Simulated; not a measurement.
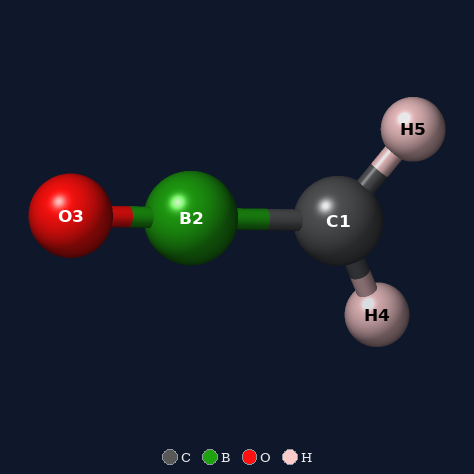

The atoms are numbered. The species is neutral and a spin doublet. Computed geometry: PBE-D4/def2-SVP optimisation. No frequency run is at hand to confirm it as a minimum.

What is the geometry at B2?

Answer. B2 has 2 neighbours (C1 at 1.50, O3 at 1.22 Å); the arrangement is linear.

What is the geometry at C1?

Answer. C1 has 3 neighbours (B2 at 1.50, H4 at 1.10, H5 at 1.10 Å); the arrangement is trigonal planar.

Cost: the calculation behind this (5 atoms in its input) took 6 s on 2 threads of Arm Neoverse V2. The host was shared with other jobs. The program was a development build.
